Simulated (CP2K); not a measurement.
# Core excitations of trimethylamine, part 2 of 2

Where do the core excitations of trimethylamine lie (N K edge), and which settings decide that?

CP2K 2026.2; core excitations of trimethylamine by linear-response TDDFT with core-valence separation.

So far. Step 4 (GW2X correction, N K edge): Against PBEh(45%) in aug-cc-pVDZ, the leading line moves by +4.83 eV, to 404.21 eV. Step 5 (Another basis, N K edge): Against PBEh(45%) in aug-cc-pVDZ, the leading line moves by +0.72 eV, to 400.10 eV; the strength of N2's goes from 0.0116 to 0.0717, so the two may not be the same state. The next line of N2 over the strength cut lies 0.48 eV higher, against 0.09.

### Step 6. Scalar relativity, N K edge

Level of this step: core excitations by linear-response TDDFT with core-valence separation, all-electron GAPW, PBEh(45%) (CP2K).

Changed: relativity from none to ZORA.

Contents of run.inp:

```
&GLOBAL
  PROJECT mol
  RUN_TYPE ENERGY
  PRINT_LEVEL LOW
  PREFERRED_DIAG_LIBRARY SCALAPACK
&END GLOBAL
&FORCE_EVAL
  &DFT
    BASIS_SET_FILE_NAME EMSL_BASIS_SETS
    POTENTIAL_FILE_NAME POTENTIAL
    AUTO_BASIS RI_XAS MEDIUM
    CHARGE 0
    &MGRID
      CUTOFF 300
      REL_CUTOFF 50
      NGRIDS 5
    &END MGRID
    &QS
      METHOD GAPW
    &END QS
    &POISSON
      PERIODIC NONE
      PSOLVER WAVELET
    &END POISSON
    &SCF
      SCF_GUESS ATOMIC
      EPS_SCF 1.0E-07
      MAX_SCF 60
    &END SCF
    &RELATIVISTIC
      METHOD ZORA
      ZORA_TYPE MP
      TRANSFORMATION ATOM
    &END RELATIVISTIC
    &XC
      &XC_FUNCTIONAL
        &HYB_GGA_XC_PBEH
          _BETA 0.45
        &END HYB_GGA_XC_PBEH
      &END XC_FUNCTIONAL
      &HF
        FRACTION 0.45
        &MEMORY
          MAX_MEMORY 6000
        &END MEMORY
      &END HF
    &END XC
    &XAS_TDP
      &DONOR_STATES
        DEFINE_EXCITED BY_INDEX
        ATOM_LIST 2
        STATE_TYPES 1s
        N_SEARCH 4
        LOCALIZE
      &END DONOR_STATES
      TAMM_DANCOFF T
      N_EXCITED 30
      GRID N 150 200
      &KERNEL
        RI_REGION 3
        &XC_FUNCTIONAL
          &HYB_GGA_XC_PBEH
            _BETA 0.45
          &END HYB_GGA_XC_PBEH
        &END XC_FUNCTIONAL
        &EXACT_EXCHANGE
          FRACTION 0.45
        &END EXACT_EXCHANGE
      &END KERNEL
    &END XAS_TDP
    &LOCALIZE
    &END LOCALIZE
  &END DFT
  &SUBSYS
    &CELL
      ABC 12 12 12
      PERIODIC NONE
    &END CELL
    &TOPOLOGY
      &CENTER_COORDINATES
      &END CENTER_COORDINATES
    &END TOPOLOGY
    &COORD
      C    -0.360299    1.304274    0.304523
      N    -0.147653   -0.131916    0.470340
      C     1.269325   -0.457251    0.317894
      C    -0.949202   -0.882413   -0.494295
      H    -0.060962    1.666709   -0.705483
      H     0.223611    1.857844    1.052341
      H    -1.423005    1.542340    0.449374
      H     1.662544   -0.195228   -0.690926
      H     1.424772   -1.533637    0.473787
      H     1.860803    0.088819    1.065518
      H    -0.682465   -0.644696   -1.549373
      H    -0.803057   -1.960575   -0.341350
      H    -2.014411   -0.654269   -0.352351
    &END COORD
    &KIND C
      BASIS_SET aug-cc-pVDZ
      POTENTIAL ALL
    &END KIND
    &KIND N
      BASIS_SET aug-cc-pVDZ
      POTENTIAL ALL
    &END KIND
    &KIND H
      BASIS_SET aug-cc-pVDZ
      POTENTIAL ALL
    &END KIND
  &END SUBSYS
&END FORCE_EVAL
```

Started as:

```sh
$ OMP_NUM_THREADS=4 cp2k.psmp -i run.inp -o run.out
```

Numbers of over 12 decimals in the logs are rounded to 6 here.

Log:

```text
 [... SCF ...]
 Total energy:                                              -174.404221
 [...]
  # Start of calculations for donor state of type 1s for atom   2 of kind N
    The following localized MO(s) have been associated with the donor state(s)
    based on the overlap with the components of a minimal STO basis:
                                             Spin   MO index     overlap(sum)
                                                1          1          0.99206
    The next best overlap for spin 1 is 0.00000 for MO with index    1
    Mulliken population analysis retricted to the associated MO(s) yields:
                                                  Spin  MO index     charge
                                                     1         1      0.992
    Calculations done:
    First singlet XAS excitation energy (eV):                399.190013
  !===========================================================================!
  !     End of TDDFPT driven X-rays absorption spectroscopy calculations      !
  !===========================================================================!
 ENERGY| Total FORCE_EVAL ( QS ) energy [hartree]           -174.404221
```

Wall time 37 s (4 threads of Arm Neoverse V1, shared host); peak memory 1.8 GiB; 1.8 min of CPU time.

Against PBEh(45%) in aug-cc-pVDZ, the leading line moves by +0.55 eV, to 399.93 eV.

### Step 7. A changed run, N K edge

In this try the input is made faulty on purpose, to show what that does.

Contents of run.inp:

```
&GLOBAL
  PROJECT mol
  RUN_TYPE ENERGY
  PRINT_LEVEL LOW
  PREFERRED_DIAG_LIBRARY SCALAPACK
&END GLOBAL
&FORCE_EVAL
  &DFT
    BASIS_SET_FILE_NAME EMSL_BASIS_SETS
    POTENTIAL_FILE_NAME POTENTIAL
    AUTO_BASIS RI_XAS MEDIUM
    CHARGE 0
    &MGRID
      CUTOFF 60
      REL_CUTOFF 50
      NGRIDS 5
    &END MGRID
    &QS
      METHOD GAPW
    &END QS
    &POISSON
      PERIODIC NONE
      PSOLVER WAVELET
    &END POISSON
    &SCF
      SCF_GUESS ATOMIC
      EPS_SCF 1.0E-07
      MAX_SCF 60
    &END SCF
    &XC
      &XC_FUNCTIONAL
        &HYB_GGA_XC_PBEH
          _BETA 0.45
        &END HYB_GGA_XC_PBEH
      &END XC_FUNCTIONAL
      &HF
        FRACTION 0.45
        &MEMORY
          MAX_MEMORY 6000
        &END MEMORY
      &END HF
    &END XC
    &XAS_TDP
      &DONOR_STATES
        DEFINE_EXCITED BY_INDEX
        ATOM_LIST 2
        STATE_TYPES 1s
        N_SEARCH 4
        LOCALIZE
      &END DONOR_STATES
      TAMM_DANCOFF T
      N_EXCITED 30
      GRID N 150 200
      &KERNEL
        RI_REGION 3
        &XC_FUNCTIONAL
          &HYB_GGA_XC_PBEH
            _BETA 0.45
          &END HYB_GGA_XC_PBEH
        &END XC_FUNCTIONAL
        &EXACT_EXCHANGE
          FRACTION 0.45
        &END EXACT_EXCHANGE
      &END KERNEL
    &END XAS_TDP
    &LOCALIZE
    &END LOCALIZE
  &END DFT
  &SUBSYS
    &CELL
      ABC 12 12 12
      PERIODIC NONE
    &END CELL
    &TOPOLOGY
      &CENTER_COORDINATES
      &END CENTER_COORDINATES
    &END TOPOLOGY
    &COORD
      C    -0.360299    1.304274    0.304523
      N    -0.147653   -0.131916    0.470340
      C     1.269325   -0.457251    0.317894
      C    -0.949202   -0.882413   -0.494295
      H    -0.060962    1.666709   -0.705483
      H     0.223611    1.857844    1.052341
      H    -1.423005    1.542340    0.449374
      H     1.662544   -0.195228   -0.690926
      H     1.424772   -1.533637    0.473787
      H     1.860803    0.088819    1.065518
      H    -0.682465   -0.644696   -1.549373
      H    -0.803057   -1.960575   -0.341350
      H    -2.014411   -0.654269   -0.352351
    &END COORD
    &KIND C
      BASIS_SET aug-cc-pVDZ
      POTENTIAL ALL
    &END KIND
    &KIND N
      BASIS_SET aug-cc-pVDZ
      POTENTIAL ALL
    &END KIND
    &KIND H
      BASIS_SET aug-cc-pVDZ
      POTENTIAL ALL
    &END KIND
  &END SUBSYS
&END FORCE_EVAL
```

Log:

```text
 [... SCF ...]
 Total energy:                                              -175.485840
 [...]
  # Start of calculations for donor state of type 1s for atom   2 of kind N
    The following localized MO(s) have been associated with the donor state(s)
    based on the overlap with the components of a minimal STO basis:
                                             Spin   MO index     overlap(sum)
                                                1          1          0.99135
    The next best overlap for spin 1 is 0.00000 for MO with index    1
    Mulliken population analysis retricted to the associated MO(s) yields:
                                                  Spin  MO index     charge
                                                     1         1      0.991
    Calculations done:
    First singlet XAS excitation energy (eV):                387.663829
  !===========================================================================!
  !     End of TDDFPT driven X-rays absorption spectroscopy calculations      !
  !===========================================================================!
 ENERGY| Total FORCE_EVAL ( QS ) energy [hartree]           -175.485840
```

Elapsed: 20 s, on 4 threads; peak memory 1.2 GiB; 65 s of CPU time.

The input has a fault: the plane-wave cutoff is far too low. Against PBEh(45%) in aug-cc-pVDZ, the leading line moves by -10.98 eV, to 388.40 eV; the strength of N2's goes from 0.0116 to 0.0096.

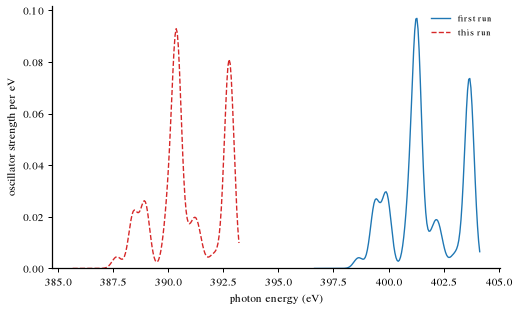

This run beside the first.

### Step 8. The N K edge level by level

```
           level  exact exchange (%)  N2 (eV)
       PBEh(45%)                  45  399.38*
PBEh(45%) + GW2X                  45  404.21*
```

Leading lines; a star marks one with a weaker line over the strength cut below it.

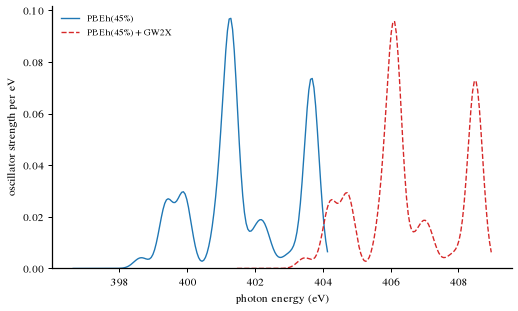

The spectrum at each level.

### Step 9. Summary of results

```yaml
n_1s_ionisation_energy_pbeh_45_gw2x: N2 405.11 eV
n_k_edge_leading_lines_pbeh_45_gw2x: N2 404.21 eV
```

What this shows: ZORA raises the N K line by 0.55 eV in this basis. Lines are vertical, at one geometry, with no vibrational structure. GW2X ionisation energies and lines can be off by 1 to 2 eV either way, and a good line position may hide errors that cancel. These values hold no scalar relativity, about 0.2 eV for N 1s. Rydberg lines, and the discretised continuum above threshold, depend on the basis and the box.

[Banner, clock and machine lines of the logs are left out without a mark of their own.]

[Logs are printed without paths, hosts, clocks, repeated set-up lines and the standing remarks that a program may print on its own settings, such as how far it seeks lower states.]

[Hosts, paths, dates, database ids (printed as entryN), source tags and the programs' standing remarks are cut or masked in the printed files.]
